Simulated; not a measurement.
CH5NSSi: molecular dynamics (part 1 of 3)

System: CH5NSSi.
Method: RKS PBE0/STO-3G.

It belongs to a series of runs on one base structure; here: dynamics from the highest image of the converged band.

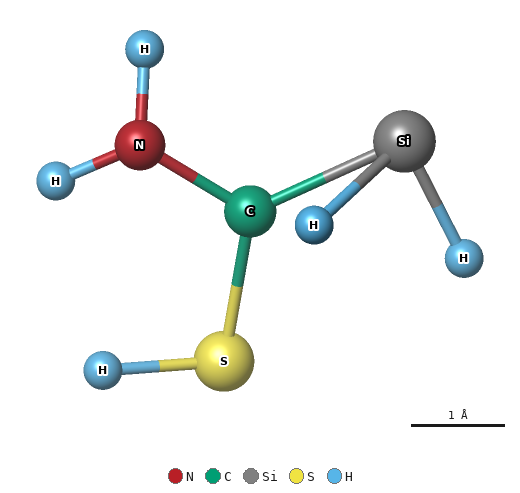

Figure 1. The structure as given in the input (ball-and-stick view, seen at a tilt).

## Input
```yaml
crystal:
  periodic: [false, false, false]
  atoms:
    - { symbol: "N", position_ang: [-0.100501, 1.082046, -0.671961] }
    - { symbol: C, position_ang: [-0.130905, -0.170198, -0.009656] }
    - { symbol: Si, position_ang: [-0.362618, -1.74457, -0.962159] }
    - { symbol: S, position_ang: [0.035238, -0.049081, 1.764783] }
    - { symbol: H, position_ang: [-0.109004, 1.950561, -0.106366] }
    - { symbol: H, position_ang: [-0.655546, 1.158585, -1.543688] }
    - { symbol: H, position_ang: [0.998241, -0.929921, -0.547302] }
    - { symbol: H, position_ang: [-0.215551, -2.51397, 0.296536] }
    - { symbol: H, position_ang: [0.540646, 1.216558, 1.779802] }
basis:
  gaussian: { orbitals: STO-3G }
hamiltonian:
  xc: pbe0
md:
  timestep: 0.5
  n_steps: 200
  ensemble: nve
  temperature: 300.0
  initial_velocities: maxwell_boltzmann
  seed: 5323
```

Machine: 1 thread of Arm Neoverse V1, 24 GiB of memory available, shared host.

Launch command:
```bash
dft run input.yaml --threads 1 --pin off --max-ram 2048MiB --backend cpu --events-out ev --progress --plain --runs-dir out
```

## Output
```
Engine: dft, aarch64-unknown-linux-gnu
Functional definition: PBE0
  parameter a = 0.25
  parameter kappa = 0.804
  parameter beta = 0.06672455060314922
  exchange = (1 - a)*pbe_x(kappa = kappa, mu = beta*pi^2/3) + a*exact_x
  correlation = pbe_c(beta = beta)
451 factors; integrals over basis functions are off by at most 7.7e-6 eV
mean field evaluation 1: about -21063.4417 eV, gradient 1.4e1 eV
mean field evaluation 2: about -21063.4356 eV, gradient 1.6e1 eV
mean field evaluation 4: about -21064.1535 eV, gradient 6.3e-1 eV
mean field evaluation 8: about -21064.1382 eV, gradient 1.6e-2 eV
mean field -21064.13815978 eV, -774.0927995862 hartree, gradient 1.1e-5 eV, S^2 0.000000; 0 other end points of the search recorded, 0 dependent functions left out
the calculation of the forces begins
reference -21064.13817565 eV, -774.0928001694 hartree; 24, 24 occupied and 9, 9 virtual orbitals, 451 factors
md step     0: t =     0.00 fs  T =   300.0 K  F+E_penalty+E_count = -21064.13815978 eV  E_kin = 0.271446 eV  conserved = -21063.86671378 eV  (22 SCF iters)
these checks for a lower state are left out or cut short: starts, cluster_reference, orbital_swaps, neighbouring_geometries, increment
451 factors; integrals over basis functions are off by at most 7.8e-6 eV
mean field evaluation 16: about -21064.1514 eV, gradient 2.3e-3 eV
mean field -21064.13431645 eV, -774.0926583466 hartree, gradient 1.9e-5 eV, S^2 0.000000; 0 other end points of the search recorded, 0 dependent functions left out
the calculation of the forces begins
reference -21064.13433233 eV, -774.0926589300 hartree; 24, 24 occupied and 9, 9 virtual orbitals, 451 factors
md step     1: t =     0.50 fs  T =   295.8 K  F+E_penalty+E_count = -21064.13431645 eV  E_kin = 0.267655 eV  conserved = -21063.86666101 eV  (27 SCF iters)
[... from here on the SCF iterations and repeated set-up lines of each step are left out, up to the last step ...]
md step     2: t =     1.00 fs  T =   284.2 K  F+E_penalty+E_count = -21064.12370828 eV  E_kin = 0.257176 eV  conserved = -21063.86653188 eV  (27 SCF iters)
md step     3: t =     1.50 fs  T =   267.4 K  F+E_penalty+E_count = -21064.10834320 eV  E_kin = 0.241979 eV  conserved = -21063.86636426 eV  (27 SCF iters)
md step     4: t =     2.00 fs  T =   248.3 K  F+E_penalty+E_count = -21064.09084722 eV  E_kin = 0.224646 eV  conserved = -21063.86620108 eV  (27 SCF iters)
md step     5: t =     2.50 fs  T =   229.6 K  F+E_penalty+E_count = -21064.07379305 eV  E_kin = 0.207717 eV  conserved = -21063.86607573 eV  (27 SCF iters)
md step     6: t =     3.00 fs  T =   213.5 K  F+E_penalty+E_count = -21064.05917137 eV  E_kin = 0.193168 eV  conserved = -21063.86600376 eV  (27 SCF iters)
md step     7: t =     3.50 fs  T =   201.3 K  F+E_penalty+E_count = -21064.04813465 eV  E_kin = 0.182151 eV  conserved = -21063.86598411 eV  (27 SCF iters)
md step     8: t =     4.00 fs  T =   193.4 K  F+E_penalty+E_count = -21064.04100887 eV  E_kin = 0.175004 eV  conserved = -21063.86600453 eV  (26 SCF iters)
md step     9: t =     4.50 fs  T =   189.5 K  F+E_penalty+E_count = -21064.03748040 eV  E_kin = 0.171431 eV  conserved = -21063.86604932 eV  (27 SCF iters)
md step    10: t =     5.00 fs  T =   188.7 K  F+E_penalty+E_count = -21064.03684625 eV  E_kin = 0.170743 eV  conserved = -21063.86610301 eV  (27 SCF iters)
md step    11: t =     5.50 fs  T =   190.2 K  F+E_penalty+E_count = -21064.03826419 eV  E_kin = 0.172113 eV  conserved = -21063.86615102 eV  (27 SCF iters)
md step    12: t =     6.00 fs  T =   193.2 K  F+E_penalty+E_count = -21064.04098591 eV  E_kin = 0.174806 eV  conserved = -21063.86617994 eV  (26 SCF iters)
md step    13: t =     6.50 fs  T =   197.2 K  F+E_penalty+E_count = -21064.04456523 eV  E_kin = 0.178386 eV  conserved = -21063.86617957 eV  (27 SCF iters)
md step    14: t =     7.00 fs  T =   202.1 K  F+E_penalty+E_count = -21064.04900788 eV  E_kin = 0.182860 eV  conserved = -21063.86614782 eV  (26 SCF iters)
md step    15: t =     7.50 fs  T =   208.6 K  F+E_penalty+E_count = -21064.05479805 eV  E_kin = 0.188705 eV  conserved = -21063.86609332 eV  (26 SCF iters)
md step    16: t =     8.00 fs  T =   217.4 K  F+E_penalty+E_count = -21064.06275712 eV  E_kin = 0.196721 eV  conserved = -21063.86603571 eV  (22 SCF iters)
md step    17: t =     8.50 fs  T =   229.6 K  F+E_penalty+E_count = -21064.07374925 eV  E_kin = 0.207752 eV  conserved = -21063.86599766 eV  (27 SCF iters)
md step    18: t =     9.00 fs  T =   245.7 K  F+E_penalty+E_count = -21064.08834060 eV  E_kin = 0.222345 eV  conserved = -21063.86599599 eV  (26 SCF iters)
md step    19: t =     9.50 fs  T =   265.8 K  F+E_penalty+E_count = -21064.10654868 eV  E_kin = 0.240514 eV  conserved = -21063.86603483 eV  (26 SCF iters)
md step    20: t =    10.00 fs  T =   289.2 K  F+E_penalty+E_count = -21064.12777684 eV  E_kin = 0.261670 eV  conserved = -21063.86610658 eV  (26 SCF iters)
md step    21: t =    10.50 fs  T =   314.7 K  F+E_penalty+E_count = -21064.15092995 eV  E_kin = 0.284733 eV  conserved = -21063.86619723 eV  (26 SCF iters)
md step    22: t =    11.00 fs  T =   340.8 K  F+E_penalty+E_count = -21064.17463656 eV  E_kin = 0.308344 eV  conserved = -21063.86629211 eV  (26 SCF iters)
md step    23: t =    11.50 fs  T =   365.9 K  F+E_penalty+E_count = -21064.19749182 eV  E_kin = 0.331113 eV  conserved = -21063.86637863 eV  (26 SCF iters)
md step    24: t =    12.00 fs  T =   388.8 K  F+E_penalty+E_count = -21064.21826702 eV  E_kin = 0.351819 eV  conserved = -21063.86644824 eV  (26 SCF iters)
md step    25: t =    12.50 fs  T =   408.4 K  F+E_penalty+E_count = -21064.23605623 eV  E_kin = 0.369560 eV  conserved = -21063.86649657 eV  (26 SCF iters)
md step    26: t =    13.00 fs  T =   424.2 K  F+E_penalty+E_count = -21064.25035081 eV  E_kin = 0.383828 eV  conserved = -21063.86652251 eV  (26 SCF iters)
md step    27: t =    13.50 fs  T =   436.0 K  F+E_penalty+E_count = -21064.26105308 eV  E_kin = 0.394527 eV  conserved = -21063.86652561 eV  (26 SCF iters)
md step    28: t =    14.00 fs  T =   444.2 K  F+E_penalty+E_count = -21064.26846978 eV  E_kin = 0.401962 eV  conserved = -21063.86650752 eV  (26 SCF iters)
md step    29: t =    14.50 fs  T =   449.6 K  F+E_penalty+E_count = -21064.27329661 eV  E_kin = 0.406839 eV  conserved = -21063.86645791 eV  (26 SCF iters)
md step    30: t =    15.00 fs  T =   453.4 K  F+E_penalty+E_count = -21064.27663792 eV  E_kin = 0.410254 eV  conserved = -21063.86638354 eV  (26 SCF iters)
md step    31: t =    15.50 fs  T =   457.1 K  F+E_penalty+E_count = -21064.27989998 eV  E_kin = 0.413599 eV  conserved = -21063.86630147 eV  (26 SCF iters)
md step    32: t =    16.00 fs  T =   462.3 K  F+E_penalty+E_count = -21064.28450726 eV  E_kin = 0.418264 eV  conserved = -21063.86624354 eV  (26 SCF iters)
md step    33: t =    16.50 fs  T =   469.9 K  F+E_penalty+E_count = -21064.29142086 eV  E_kin = 0.425178 eV  conserved = -21063.86624250 eV  (22 SCF iters)
md step    34: t =    17.00 fs  T =   480.1 K  F+E_penalty+E_count = -21064.30066960 eV  E_kin = 0.434360 eV  conserved = -21063.86630957 eV  (25 SCF iters)
md step    35: t =    17.50 fs  T =   491.6 K  F+E_penalty+E_count = -21064.31122564 eV  E_kin = 0.444808 eV  conserved = -21063.86641797 eV  (26 SCF iters)
md step    36: t =    18.00 fs  T =   502.8 K  F+E_penalty+E_count = -21064.32143396 eV  E_kin = 0.454921 eV  conserved = -21063.86651266 eV  (26 SCF iters)
md step    37: t =    18.50 fs  T =   512.0 K  F+E_penalty+E_count = -21064.32984067 eV  E_kin = 0.463297 eV  conserved = -21063.86654411 eV  (26 SCF iters)
md step    38: t =    19.00 fs  T =   518.8 K  F+E_penalty+E_count = -21064.33594955 eV  E_kin = 0.469455 eV  conserved = -21063.86649496 eV  (26 SCF iters)
md step    39: t =    19.50 fs  T =   524.0 K  F+E_penalty+E_count = -21064.34048284 eV  E_kin = 0.474093 eV  conserved = -21063.86638938 eV  (26 SCF iters)
md step    40: t =    20.00 fs  T =   529.1 K  F+E_penalty+E_count = -21064.34504062 eV  E_kin = 0.478768 eV  conserved = -21063.86627284 eV  (26 SCF iters)
md step    41: t =    20.50 fs  T =   536.3 K  F+E_penalty+E_count = -21064.35143544 eV  E_kin = 0.485252 eV  conserved = -21063.86618350 eV  (26 SCF iters)
md step    42: t =    21.00 fs  T =   547.0 K  F+E_penalty+E_count = -21064.36110204 eV  E_kin = 0.494964 eV  conserved = -21063.86613851 eV  (26 SCF iters)
md step    43: t =    21.50 fs  T =   562.2 K  F+E_penalty+E_count = -21064.37481458 eV  E_kin = 0.508680 eV  conserved = -21063.86613416 eV  (27 SCF iters)
md step    44: t =    22.00 fs  T =   581.9 K  F+E_penalty+E_count = -21064.39270194 eV  E_kin = 0.526539 eV  conserved = -21063.86616281 eV  (26 SCF iters)
md step    45: t =    22.50 fs  T =   605.8 K  F+E_penalty+E_count = -21064.41436466 eV  E_kin = 0.548146 eV  conserved = -21063.86621902 eV  (26 SCF iters)
md step    46: t =    23.00 fs  T =   632.9 K  F+E_penalty+E_count = -21064.43894641 eV  E_kin = 0.572641 eV  conserved = -21063.86630491 eV  (27 SCF iters)
md step    47: t =    23.50 fs  T =   661.7 K  F+E_penalty+E_count = -21064.46511674 eV  E_kin = 0.598695 eV  conserved = -21063.86642199 eV  (26 SCF iters)
md step    48: t =    24.00 fs  T =   690.2 K  F+E_penalty+E_count = -21064.49107687 eV  E_kin = 0.624517 eV  conserved = -21063.86656005 eV  (26 SCF iters)
md step    49: t =    24.50 fs  T =   716.2 K  F+E_penalty+E_count = -21064.51474514 eV  E_kin = 0.648054 eV  conserved = -21063.86669070 eV  (26 SCF iters)
md step    50: t =    25.00 fs  T =   737.6 K  F+E_penalty+E_count = -21064.53421121 eV  E_kin = 0.667440 eV  conserved = -21063.86677101 eV  (24 SCF iters)
md step    51: t =    25.50 fs  T =   753.3 K  F+E_penalty+E_count = -21064.54838246 eV  E_kin = 0.681620 eV  conserved = -21063.86676286 eV  (26 SCF iters)
md step    52: t =    26.00 fs  T =   763.5 K  F+E_penalty+E_count = -21064.55753317 eV  E_kin = 0.690874 eV  conserved = -21063.86665924 eV  (26 SCF iters)
md step    53: t =    26.50 fs  T =   770.2 K  F+E_penalty+E_count = -21064.56335921 eV  E_kin = 0.696854 eV  conserved = -21063.86650481 eV  (26 SCF iters)
md step    54: t =    27.00 fs  T =   775.7 K  F+E_penalty+E_count = -21064.56827360 eV  E_kin = 0.701891 eV  conserved = -21063.86638245 eV  (27 SCF iters)
md step    55: t =    27.50 fs  T =   782.2 K  F+E_penalty+E_count = -21064.57414140 eV  E_kin = 0.707772 eV  conserved = -21063.86636976 eV  (27 SCF iters)
md step    56: t =    28.00 fs  T =   789.8 K  F+E_penalty+E_count = -21064.58113536 eV  E_kin = 0.714652 eV  conserved = -21063.86648306 eV  (27 SCF iters)
md step    57: t =    28.50 fs  T =   796.7 K  F+E_penalty+E_count = -21064.58750149 eV  E_kin = 0.720839 eV  conserved = -21063.86666207 eV  (27 SCF iters)
md step    58: t =    29.00 fs  T =   799.8 K  F+E_penalty+E_count = -21064.59046763 eV  E_kin = 0.723662 eV  conserved = -21063.86680601 eV  (27 SCF iters)
md step    59: t =    29.50 fs  T =   796.8 K  F+E_penalty+E_count = -21064.58776066 eV  E_kin = 0.720925 eV  conserved = -21063.86683556 eV  (28 SCF iters)
md step    60: t =    30.00 fs  T =   787.0 K  F+E_penalty+E_count = -21064.57882807 eV  E_kin = 0.712095 eV  conserved = -21063.86673292 eV  (28 SCF iters)
md step    61: t =    30.50 fs  T =   772.1 K  F+E_penalty+E_count = -21064.56514986 eV  E_kin = 0.698609 eV  conserved = -21063.86654045 eV  (28 SCF iters)
md step    62: t =    31.00 fs  T =   755.2 K  F+E_penalty+E_count = -21064.54962977 eV  E_kin = 0.683299 eV  conserved = -21063.86633058 eV  (28 SCF iters)
md step    63: t =    31.50 fs  T =   739.7 K  F+E_penalty+E_count = -21064.53550705 eV  E_kin = 0.669338 eV  conserved = -21063.86616953 eV  (27 SCF iters)
md step    64: t =    32.00 fs  T =   728.6 K  F+E_penalty+E_count = -21064.52532800 eV  E_kin = 0.659233 eV  conserved = -21063.86609541 eV  (28 SCF iters)
md step    65: t =    32.50 fs  T =   723.0 K  F+E_penalty+E_count = -21064.52032154 eV  E_kin = 0.654205 eV  conserved = -21063.86611621 eV  (28 SCF iters)
md step    66: t =    33.00 fs  T =   722.8 K  F+E_penalty+E_count = -21064.52024021 eV  E_kin = 0.654023 eV  conserved = -21063.86621742 eV  (28 SCF iters)
md step    67: t =    33.50 fs  T =   726.3 K  F+E_penalty+E_count = -21064.52355129 eV  E_kin = 0.657177 eV  conserved = -21063.86637445 eV  (28 SCF iters)
md step    68: t =    34.00 fs  T =   730.8 K  F+E_penalty+E_count = -21064.52782300 eV  E_kin = 0.661266 eV  conserved = -21063.86655667 eV  (23 SCF iters)
md step    69: t =    34.50 fs  T =   733.3 K  F+E_penalty+E_count = -21064.53023856 eV  E_kin = 0.663514 eV  conserved = -21063.86672428 eV  (27 SCF iters)
md step    70: t =    35.00 fs  T =   731.0 K  F+E_penalty+E_count = -21064.52825056 eV  E_kin = 0.661423 eV  conserved = -21063.86682719 eV  (28 SCF iters)
md step    71: t =    35.50 fs  T =   722.3 K  F+E_penalty+E_count = -21064.52036787 eV  E_kin = 0.653552 eV  conserved = -21063.86681561 eV  (28 SCF iters)
md step    72: t =    36.00 fs  T =   707.6 K  F+E_penalty+E_count = -21064.50690772 eV  E_kin = 0.640244 eV  conserved = -21063.86666352 eV  (28 SCF iters)
md step    73: t =    36.50 fs  T =   689.6 K  F+E_penalty+E_count = -21064.49033193 eV  E_kin = 0.623929 eV  conserved = -21063.86640250 eV  (28 SCF iters)
md step    74: t =    37.00 fs  T =   672.6 K  F+E_penalty+E_count = -21064.47469231 eV  E_kin = 0.608557 eV  conserved = -21063.86613543 eV  (28 SCF iters)
md step    75: t =    37.50 fs  T =   660.9 K  F+E_penalty+E_count = -21064.46403032 eV  E_kin = 0.598030 eV  conserved = -21063.86600063 eV  (28 SCF iters)
md step    76: t =    38.00 fs  T =   656.7 K  F+E_penalty+E_count = -21064.46030669 eV  E_kin = 0.594216 eV  conserved = -21063.86609043 eV  (28 SCF iters)
md step    77: t =    38.50 fs  T =   658.3 K  F+E_penalty+E_count = -21064.46206552 eV  E_kin = 0.595686 eV  conserved = -21063.86637930 eV  (28 SCF iters)
md step    78: t =    39.00 fs  T =   661.0 K  F+E_penalty+E_count = -21064.46484187 eV  E_kin = 0.598110 eV  conserved = -21063.86673171 eV  (28 SCF iters)
md step    79: t =    39.50 fs  T =   658.9 K  F+E_penalty+E_count = -21064.46321178 eV  E_kin = 0.596226 eV  conserved = -21063.86698566 eV  (28 SCF iters)
md step    80: t =    40.00 fs  T =   647.9 K  F+E_penalty+E_count = -21064.45328171 eV  E_kin = 0.586254 eV  conserved = -21063.86702818 eV  (28 SCF iters)
md step    81: t =    40.50 fs  T =   627.2 K  F+E_penalty+E_count = -21064.43433154 eV  E_kin = 0.567470 eV  conserved = -21063.86686140 eV  (28 SCF iters)
md step    82: t =    41.00 fs  T =   599.4 K  F+E_penalty+E_count = -21064.40889158 eV  E_kin = 0.542327 eV  conserved = -21063.86656410 eV  (27 SCF iters)
md step    83: t =    41.50 fs  T =   569.5 K  F+E_penalty+E_count = -21064.38155844 eV  E_kin = 0.515303 eV  conserved = -21063.86625517 eV  (27 SCF iters)
md step    84: t =    42.00 fs  T =   542.8 K  F+E_penalty+E_count = -21064.35719328 eV  E_kin = 0.491159 eV  conserved = -21063.86603451 eV  (27 SCF iters)
md step    85: t =    42.50 fs  T =   523.1 K  F+E_penalty+E_count = -21064.33928383 eV  E_kin = 0.473316 eV  conserved = -21063.86596777 eV  (23 SCF iters)
md step    86: t =    43.00 fs  T =   511.5 K  F+E_penalty+E_count = -21064.32892174 eV  E_kin = 0.462857 eV  conserved = -21063.86606463 eV  (27 SCF iters)
md step    87: t =    43.50 fs  T =   506.6 K  F+E_penalty+E_count = -21064.32462683 eV  E_kin = 0.458338 eV  conserved = -21063.86628849 eV  (27 SCF iters)
md step    88: t =    44.00 fs  T =   504.3 K  F+E_penalty+E_count = -21064.32291387 eV  E_kin = 0.456342 eV  conserved = -21063.86657170 eV  (27 SCF iters)
md step    89: t =    44.50 fs  T =   500.1 K  F+E_penalty+E_count = -21064.31937255 eV  E_kin = 0.452535 eV  conserved = -21063.86683778 eV  (27 SCF iters)
md step    90: t =    45.00 fs  T =   489.6 K  F+E_penalty+E_count = -21064.30996956 eV  E_kin = 0.442978 eV  conserved = -21063.86699144 eV  (27 SCF iters)
md step    91: t =    45.50 fs  T =   470.2 K  F+E_penalty+E_count = -21064.29243874 eV  E_kin = 0.425473 eV  conserved = -21063.86696592 eV  (27 SCF iters)
md step    92: t =    46.00 fs  T =   442.8 K  F+E_penalty+E_count = -21064.26738068 eV  E_kin = 0.400652 eV  conserved = -21063.86672845 eV  (27 SCF iters)
md step    93: t =    46.50 fs  T =   411.6 K  F+E_penalty+E_count = -21064.23871182 eV  E_kin = 0.372390 eV  conserved = -21063.86632208 eV  (27 SCF iters)
md step    94: t =    47.00 fs  T =   383.5 K  F+E_penalty+E_count = -21064.21290045 eV  E_kin = 0.347017 eV  conserved = -21063.86588368 eV  (27 SCF iters)
md step    95: t =    47.50 fs  T =   366.0 K  F+E_penalty+E_count = -21064.19680635 eV  E_kin = 0.331207 eV  conserved = -21063.86559951 eV  (27 SCF iters)
md step    96: t =    48.00 fs  T =   363.9 K  F+E_penalty+E_count = -21064.19483277 eV  E_kin = 0.329229 eV  conserved = -21063.86560402 eV  (27 SCF iters)
md step    97: t =    48.50 fs  T =   376.9 K  F+E_penalty+E_count = -21064.20691502 eV  E_kin = 0.341026 eV  conserved = -21063.86588893 eV  (27 SCF iters)
md step    98: t =    49.00 fs  T =   400.5 K  F+E_penalty+E_count = -21064.22865643 eV  E_kin = 0.362349 eV  conserved = -21063.86630702 eV  (27 SCF iters)
md step    99: t =    49.50 fs  T =   427.6 K  F+E_penalty+E_count = -21064.25354374 eV  E_kin = 0.386873 eV  conserved = -21063.86667029 eV  (27 SCF iters)
md step   100: t =    50.00 fs  T =   452.0 K  F+E_penalty+E_count = -21064.27582252 eV  E_kin = 0.408969 eV  conserved = -21063.86685309 eV  (27 SCF iters)
md step   101: t =    50.50 fs  T =   470.4 K  F+E_penalty+E_count = -21064.29248716 eV  E_kin = 0.425656 eV  conserved = -21063.86683117 eV  (27 SCF iters)
md step   102: t =    51.00 fs  T =   483.1 K  F+E_penalty+E_count = -21064.30374540 eV  E_kin = 0.437089 eV  conserved = -21063.86665605 eV  (27 SCF iters)
md step   103: t =    51.50 fs  T =   492.7 K  F+E_penalty+E_count = -21064.31226389 eV  E_kin = 0.445849 eV  conserved = -21063.86641500 eV  (23 SCF iters)
md step   104: t =    52.00 fs  T =   503.6 K  F+E_penalty+E_count = -21064.32182102 eV  E_kin = 0.455627 eV  conserved = -21063.86619405 eV  (27 SCF iters)
md step   105: t =    52.50 fs  T =   519.3 K  F+E_penalty+E_count = -21064.33589833 eV  E_kin = 0.469830 eV  conserved = -21063.86606832 eV  (27 SCF iters)
```

The PBE0/STO-3G dynamics run behind this (9 atoms in its input) took 5.7 min of wall time on one thread of Arm Neoverse V1. The machine was shared, and the program was a development build.
